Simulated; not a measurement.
C$_{2}$H$_{7}$AlO: geometry relaxation (part 1 of 2)

The run: geometry relaxation of C$_{2}$H$_{7}$AlO, SMILES [CH3][Al]([CH3])[OH]. Method and program: HF/3-21G, RHF.

The geometry comes from this level: PBE0-D4/def2-TZVP. Figures and captions count atoms from 1; the log counts them from 0 in places.

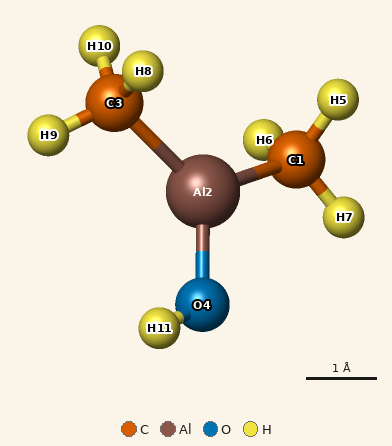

Figure 1. The starting structure (ball-and-stick view, seen at a tilt; atoms are numbered from 1 in the order of the input). Sticks mark near contacts. Bond lengths as drawn: Al–C 1.95 Å, Al–O 1.70 Å, C–H 1.09 to 1.10 Å and H–O 0.96 Å.

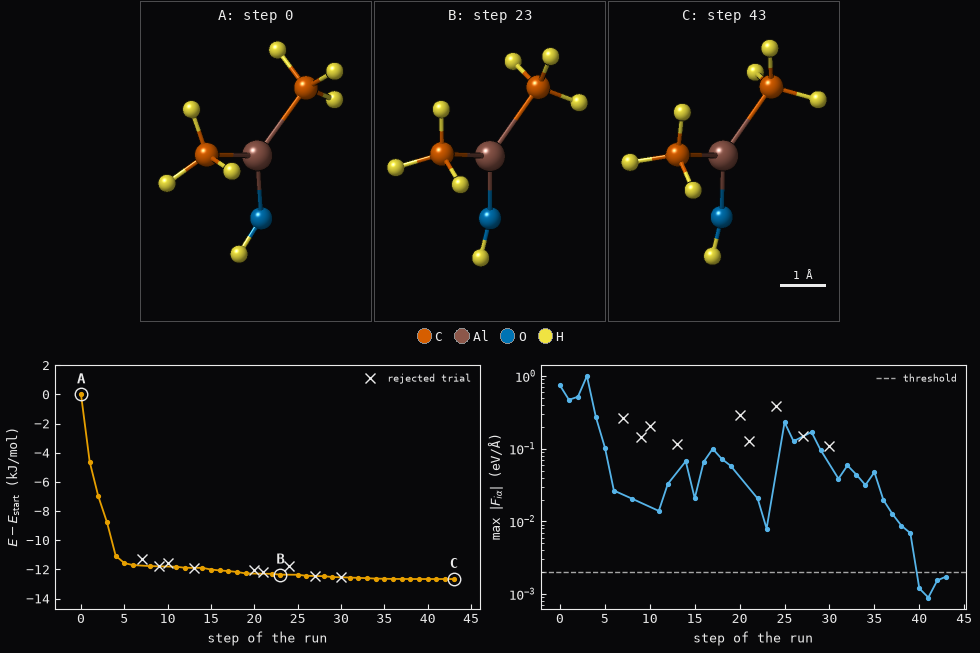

Figure 2. Frames of the relaxation (ball-and-stick view, seen at a tilt) above the curves, on which the letters mark them (the first geometry is step 0 here and step 1 in the log).

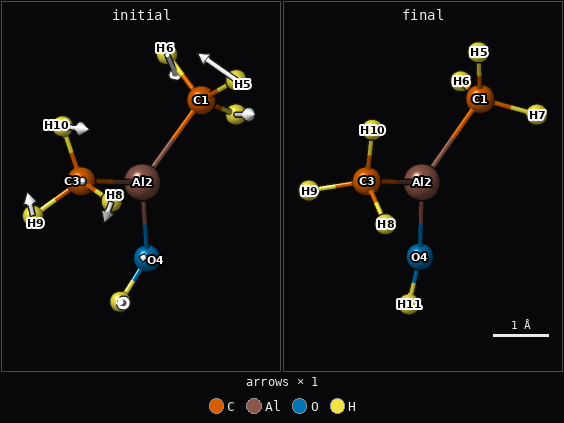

Figure 3. Before (left) and after (right) the relaxation, at one scale (ball-and-stick view, seen at a tilt). The white arrows give the displacements, at true length. After 43 geometry steps the energy has fallen by 12.7 kJ/mol. The largest force component goes from 0.75 to 0.0017 eV/Å. The line search rejected the trial steps at points 7, 9, 10, 13, 20, 21, 24, 27 and more (counted from 0) and went back. The atom that moves furthest after the best rigid fit is H5 (0.91 Å). Largest moves by element: H 0.91 Å, O 0.18 Å, C 0.16 Å, Al 0.06 Å. Among the contacts that change: C1–Al2 1.945 → 1.982 Å, Al2–O4 1.705 → 1.669 Å, Al2–C3 1.954 → 1.987 Å, C1–H5 1.095 → 1.087 Å. Among the angles that change: Al2–O4–H11 123.0° → 160.7°. (Atoms are counted from 1 in the order of the input.)

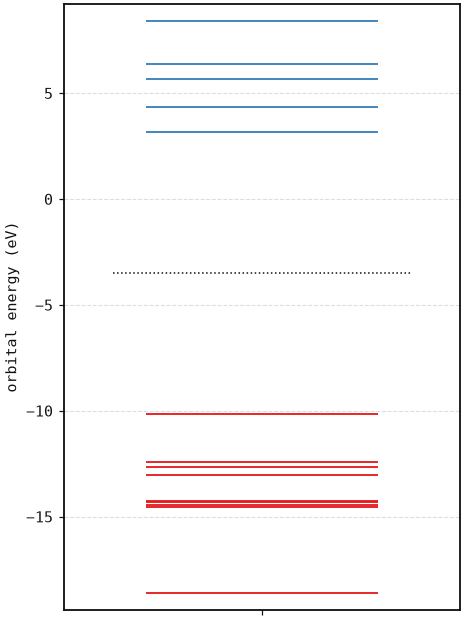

Figure 4. Orbital energies near the frontier; the dotted line parts filled from empty levels, and levels within 0.02 eV of each other stand side by side. Highest filled −10.14 eV, lowest empty 3.14 eV, 13.28 eV apart.

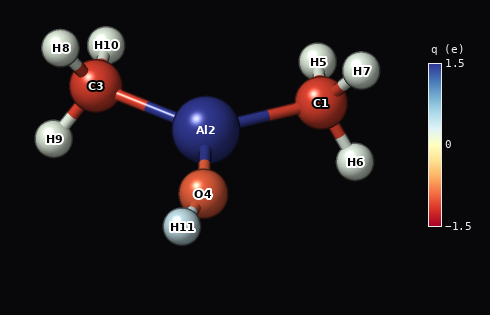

Figure 5. Mulliken charges, as the colour of each atom (ball-and-stick view, seen at a tilt; atoms are numbered from 1 in the order of the input; Mulliken charges depend strongly on the basis). By element: C −1.10, Al +1.47, O −0.95 and H +0.21 to +0.42 e.

The input and output of the run follow.

The input
```yaml
crystal:
  periodic: [false, false, false]
  atoms:
    - {symbol: C, position_ang: [-0.015900, 1.513700, -1.055700]}
    - {symbol: Al, position_ang: [-0.229400, -0.242300, -0.246600]}
    - {symbol: C, position_ang: [0.537500, -0.754200, 1.475800]}
    - {symbol: O, position_ang: [-1.135900, -1.369900, -1.148400]}
    - {symbol: H, position_ang: [1.037800, 1.807200, -1.105000]}
    - {symbol: H, position_ang: [-0.523000, 2.283700, -0.464200]}
    - {symbol: H, position_ang: [-0.425500, 1.548200, -2.067700]}
    - {symbol: H, position_ang: [1.530400, -1.197100, 1.337200]}
    - {symbol: H, position_ang: [-0.068800, -1.495100, 2.004500]}
    - {symbol: H, position_ang: [0.667000, 0.108000, 2.136200]}
    - {symbol: H, position_ang: [-1.308600, -2.259500, -0.845500]}
basis:
  gaussian:
    orbitals: 3-21G.json
hamiltonian:
  xc: hf
relax:
  f_tol: 0.002
output: {orbitals: {seedname: orbitals}}
```

Run as:
```bash
dft run input.yaml --threads 1 --pin off --max-ram 3480MiB --events-out events.jsonl --progress --plain --runs-dir runs
```

Log
```
The last accepted step is kept in runs//last_step.txt (removed where the run ends without a failure and the disk answers)
Functional definition: HF
  name "HF"
  exchange = exact_x
  correlation = 0
674 factors; integrals over basis functions are off by at most 5.4e-4 eV
mean field evaluation 1: about -10731.3936 eV, gradient 4.0e1 eV
mean field evaluation 2: about -10731.5125 eV, gradient 4.0e1 eV
mean field evaluation 4: about -10734.7035 eV, gradient 2.6e0 eV
mean field evaluation 8: about -10734.7321 eV, gradient 1.6e-4 eV
mean field -10734.73208606 eV, -394.4941279000 hartree, gradient 4.9e-5 eV, S^2 0.000000; 0 other end points of the search recorded, 0 dependent functions left out
the calculation of the forces begins
reference -10734.73208606 eV, -394.4941279000 hartree; 20, 20 occupied and 34, 34 virtual orbitals, 674 factors
relax step   1: F+E_penalty+E_count = -10734.73208606 eV  Δ(F+E_penalty+E_count) = +0.000e0 eV  max|allowed force component| = 7.455e-1 eV/Å  Δτ_max = 0.0000 Å  (32 SCF iters, accepted)
these checks for a lower state are left out or cut short: starts, cluster_reference, orbital_swaps, neighbouring_geometries, increment
674 factors; integrals over basis functions are off by at most 5.4e-4 eV
mean field evaluation 16: about -10734.7799 eV, gradient 1.2e-2 eV
mean field -10734.77992645 eV, -394.4958860017 hartree, gradient 6.1e-6 eV, S^2 0.000000; 0 other end points of the search recorded, 0 dependent functions left out
[... from here on the field's lines of each further geometry are left out, up to the last ...]
relax step   2: F+E_penalty+E_count = -10734.77992645 eV  Δ(F+E_penalty+E_count) = -4.784e-2 eV  max|allowed force component| = 4.720e-1 eV/Å  Δτ_max = 0.0436 Å  (34 SCF iters, accepted)
relax step   3: F+E_penalty+E_count = -10734.80459592 eV  Δ(F+E_penalty+E_count) = -2.467e-2 eV  max|allowed force component| = 5.210e-1 eV/Å  Δτ_max = 0.0762 Å  (34 SCF iters, accepted)
relax step   4: F+E_penalty+E_count = -10734.82301840 eV  Δ(F+E_penalty+E_count) = -1.842e-2 eV  max|allowed force component| = 1.006e0 eV/Å  Δτ_max = 0.1901 Å  (34 SCF iters, accepted)
relax step   5: F+E_penalty+E_count = -10734.84672208 eV  Δ(F+E_penalty+E_count) = -2.370e-2 eV  max|allowed force component| = 2.722e-1 eV/Å  Δτ_max = 0.0209 Å  (35 SCF iters, accepted)
relax step   6: F+E_penalty+E_count = -10734.85196278 eV  Δ(F+E_penalty+E_count) = -5.241e-3 eV  max|allowed force component| = 1.041e-1 eV/Å  Δτ_max = 0.0949 Å  (34 SCF iters, accepted)
relax step   7: F+E_penalty+E_count = -10734.85336316 eV  Δ(F+E_penalty+E_count) = -1.400e-3 eV  max|allowed force component| = 2.663e-2 eV/Å  Δτ_max = 0.0493 Å  (34 SCF iters, accepted)
relax step   8: F+E_penalty+E_count = -10734.84919733 eV  Δ(F+E_penalty+E_count) = +4.166e-3 eV  max|allowed force component| = 2.662e-1 eV/Å  Δτ_max = 0.1428 Å  (34 SCF iters, rejected (line search))
relax step   9: F+E_penalty+E_count = -10734.85410028 eV  Δ(F+E_penalty+E_count) = -7.371e-4 eV  max|allowed force component| = 2.062e-2 eV/Å  Δτ_max = 0.0398 Å  (33 SCF iters, accepted)
relax step  10: F+E_penalty+E_count = -10734.85378460 eV  Δ(F+E_penalty+E_count) = +3.157e-4 eV  max|allowed force component| = 1.460e-1 eV/Å  Δτ_max = 0.0977 Å  (33 SCF iters, rejected (line search))
relax step  11: F+E_penalty+E_count = -10734.85206364 eV  Δ(F+E_penalty+E_count) = +2.037e-3 eV  max|allowed force component| = 2.073e-1 eV/Å  Δτ_max = 0.0484 Å  (34 SCF iters, rejected (line search))
relax step  12: F+E_penalty+E_count = -10734.85454259 eV  Δ(F+E_penalty+E_count) = -4.423e-4 eV  max|allowed force component| = 1.396e-2 eV/Å  Δτ_max = 0.0236 Å  (33 SCF iters, accepted)
relax step  13: F+E_penalty+E_count = -10734.85528663 eV  Δ(F+E_penalty+E_count) = -7.440e-4 eV  max|allowed force component| = 3.281e-2 eV/Å  Δτ_max = 0.0488 Å  (34 SCF iters, accepted)
relax step  14: F+E_penalty+E_count = -10734.85523666 eV  Δ(F+E_penalty+E_count) = +4.997e-5 eV  max|allowed force component| = 1.162e-1 eV/Å  Δτ_max = 0.0601 Å  (34 SCF iters, rejected (line search))
relax step  15: F+E_penalty+E_count = -10734.85532490 eV  Δ(F+E_penalty+E_count) = -3.827e-5 eV  max|allowed force component| = 6.736e-2 eV/Å  Δτ_max = 0.0300 Å  (34 SCF iters, accepted)
relax step  16: F+E_penalty+E_count = -10734.85651855 eV  Δ(F+E_penalty+E_count) = -1.194e-3 eV  max|allowed force component| = 2.085e-2 eV/Å  Δτ_max = 0.0375 Å  (33 SCF iters, accepted)
relax step  17: F+E_penalty+E_count = -10734.85718835 eV  Δ(F+E_penalty+E_count) = -6.698e-4 eV  max|allowed force component| = 6.621e-2 eV/Å  Δτ_max = 0.0550 Å  (33 SCF iters, accepted)
relax step  18: F+E_penalty+E_count = -10734.85759437 eV  Δ(F+E_penalty+E_count) = -4.060e-4 eV  max|allowed force component| = 9.996e-2 eV/Å  Δτ_max = 0.0470 Å  (33 SCF iters, accepted)
relax step  19: F+E_penalty+E_count = -10734.85826578 eV  Δ(F+E_penalty+E_count) = -6.714e-4 eV  max|allowed force component| = 7.280e-2 eV/Å  Δτ_max = 0.0267 Å  (34 SCF iters, accepted)
relax step  20: F+E_penalty+E_count = -10734.85928466 eV  Δ(F+E_penalty+E_count) = -1.019e-3 eV  max|allowed force component| = 5.835e-2 eV/Å  Δτ_max = 0.0622 Å  (33 SCF iters, accepted)
relax step  21: F+E_penalty+E_count = -10734.85674714 eV  Δ(F+E_penalty+E_count) = +2.538e-3 eV  max|allowed force component| = 2.898e-1 eV/Å  Δτ_max = 0.1247 Å  (33 SCF iters, rejected (line search))
relax step  22: F+E_penalty+E_count = -10734.85817128 eV  Δ(F+E_penalty+E_count) = +1.113e-3 eV  max|allowed force component| = 1.278e-1 eV/Å  Δτ_max = 0.0227 Å  (34 SCF iters, rejected (line search))
relax step  23: F+E_penalty+E_count = -10734.85960308 eV  Δ(F+E_penalty+E_count) = -3.184e-4 eV  max|allowed force component| = 2.072e-2 eV/Å  Δτ_max = 0.0111 Å  (34 SCF iters, accepted)
relax step  24: F+E_penalty+E_count = -10734.86017410 eV  Δ(F+E_penalty+E_count) = -5.710e-4 eV  max|allowed force component| = 7.981e-3 eV/Å  Δτ_max = 0.0391 Å  (33 SCF iters, accepted)
relax step  25: F+E_penalty+E_count = -10734.85430851 eV  Δ(F+E_penalty+E_count) = +5.866e-3 eV  max|allowed force component| = 3.856e-1 eV/Å  Δτ_max = 0.1483 Å  (33 SCF iters, rejected (line search))
relax step  26: F+E_penalty+E_count = -10734.86023053 eV  Δ(F+E_penalty+E_count) = -5.643e-5 eV  max|allowed force component| = 2.317e-1 eV/Å  Δτ_max = 0.0400 Å  (34 SCF iters, accepted)
relax step  27: F+E_penalty+E_count = -10734.86096482 eV  Δ(F+E_penalty+E_count) = -7.343e-4 eV  max|allowed force component| = 1.270e-1 eV/Å  Δτ_max = 0.0334 Å  (34 SCF iters, accepted)
relax step  28: F+E_penalty+E_count = -10734.86088399 eV  Δ(F+E_penalty+E_count) = +8.084e-5 eV  max|allowed force component| = 1.487e-1 eV/Å  Δτ_max = 0.0772 Å  (34 SCF iters, rejected (line search))
relax step  29: F+E_penalty+E_count = -10734.86125081 eV  Δ(F+E_penalty+E_count) = -2.860e-4 eV  max|allowed force component| = 1.701e-1 eV/Å  Δτ_max = 0.0386 Å  (34 SCF iters, accepted)
relax step  30: F+E_penalty+E_count = -10734.86185701 eV  Δ(F+E_penalty+E_count) = -6.062e-4 eV  max|allowed force component| = 9.688e-2 eV/Å  Δτ_max = 0.0462 Å  (33 SCF iters, accepted)
relax step  31: F+E_penalty+E_count = -10734.86157989 eV  Δ(F+E_penalty+E_count) = +2.771e-4 eV  max|allowed force component| = 1.101e-1 eV/Å  Δτ_max = 0.0496 Å  (33 SCF iters, rejected (line search))
relax step  32: F+E_penalty+E_count = -10734.86223349 eV  Δ(F+E_penalty+E_count) = -3.765e-4 eV  max|allowed force component| = 3.870e-2 eV/Å  Δτ_max = 0.0241 Å  (34 SCF iters, accepted)
relax step  33: F+E_penalty+E_count = -10734.86245443 eV  Δ(F+E_penalty+E_count) = -2.209e-4 eV  max|allowed force component| = 5.898e-2 eV/Å  Δτ_max = 0.0408 Å  (32 SCF iters, accepted)
relax step  34: F+E_penalty+E_count = -10734.86266407 eV  Δ(F+E_penalty+E_count) = -2.096e-4 eV  max|allowed force component| = 4.401e-2 eV/Å  Δτ_max = 0.0193 Å  (34 SCF iters, accepted)
relax step  35: F+E_penalty+E_count = -10734.86297015 eV  Δ(F+E_penalty+E_count) = -3.061e-4 eV  max|allowed force component| = 3.166e-2 eV/Å  Δτ_max = 0.0412 Å  (33 SCF iters, accepted)
relax step  36: F+E_penalty+E_count = -10734.86308223 eV  Δ(F+E_penalty+E_count) = -1.121e-4 eV  max|allowed force component| = 4.764e-2 eV/Å  Δτ_max = 0.0453 Å  (34 SCF iters, accepted)
relax step  37: F+E_penalty+E_count = -10734.86320129 eV  Δ(F+E_penalty+E_count) = -1.191e-4 eV  max|allowed force component| = 1.975e-2 eV/Å  Δτ_max = 0.0103 Å  (34 SCF iters, accepted)
```

A run of the calculation behind this (11 atoms in its input) took 38 s (wall time) on one thread of Arm Neoverse V1. The host was shared, so the time is rough. The program was a development build.
